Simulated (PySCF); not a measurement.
```xyz
22

C     1.7839   -0.7317    0.3319
C     0.9744   -0.1844   -0.8095
C     1.1961   -0.8659   -2.1273
C     0.1341    0.8379   -0.6902
C    -0.1590    1.6057    0.5619
C    -1.5404    1.2510    1.1450
C    -1.5455   -0.1790    1.6500
N    -1.7894   -1.1044    0.6893
O    -1.3596   -0.4824    2.8073
H     2.1151   -1.7434    0.1100
H     2.6698   -0.1172    0.4938
H     1.2128   -0.7507    1.2567
H     0.9118   -1.9166   -2.0644
H     2.2521   -0.8269   -2.3927
H     0.6209   -0.3957   -2.9213
H    -0.4156    1.1708   -1.5632
H     0.6021    1.4226    1.3194
H    -0.1529    2.6736    0.3288
H    -1.7537    1.9087    1.9879
H    -2.3110    1.3809    0.3835
H    -1.7019   -2.0775    0.9341
H    -1.7544   -0.8562   -0.2839
```

Geometry: GFN2-xTB.

The calculation used PBE0/6-31G*, SCF density, gas phase, non-relativistic (PySCF).

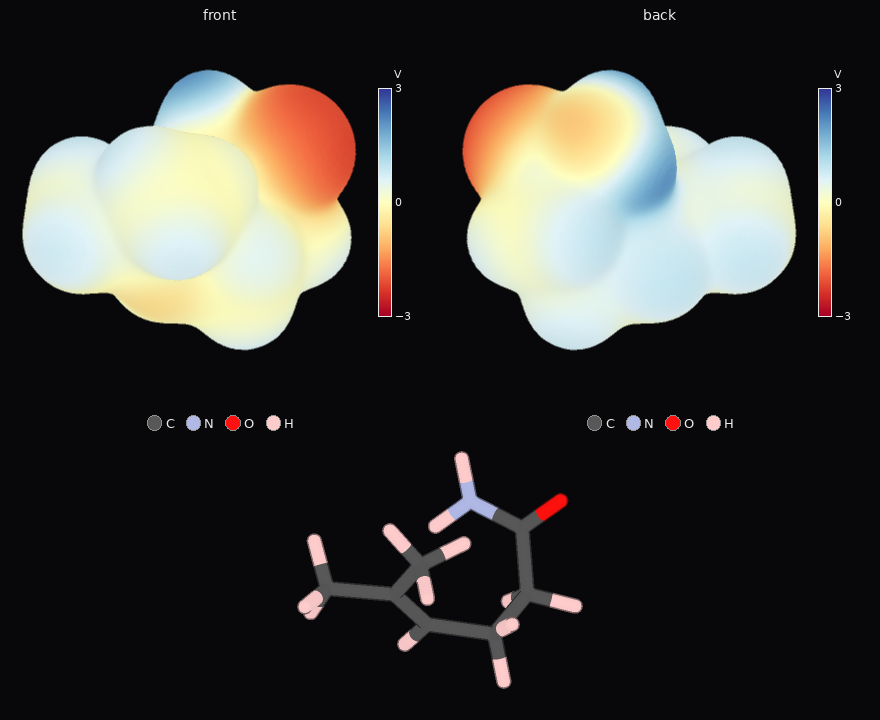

C$_{7}$H$_{13}$NO (SMILES CC(C)=CCCC(N)=O). The electrostatic potential painted on the density surface at 0.002 e/bohr³, seen from the front and from behind; the colour scale runs from red (negative) to blue (positive). The bare structure is drawn below in the same view.

### Where is the surface potential most negative and most positive?

The most negative region (about −2.1 V) lies over O9, the most positive (about +2.0 V) over H21 and H22. O9 is a likely acceptor of a hydrogen bond.

### What dipole moment does the calculation give?

Its dipole moment is 3.69 D.

The PBE0/6-31G* NMR shielding run behind this (22 atoms in its input) took 38 s (wall time) on one thread of Arm Neoverse V1, with a peak memory of 0.71 GiB. The host was shared, so the time is rough.
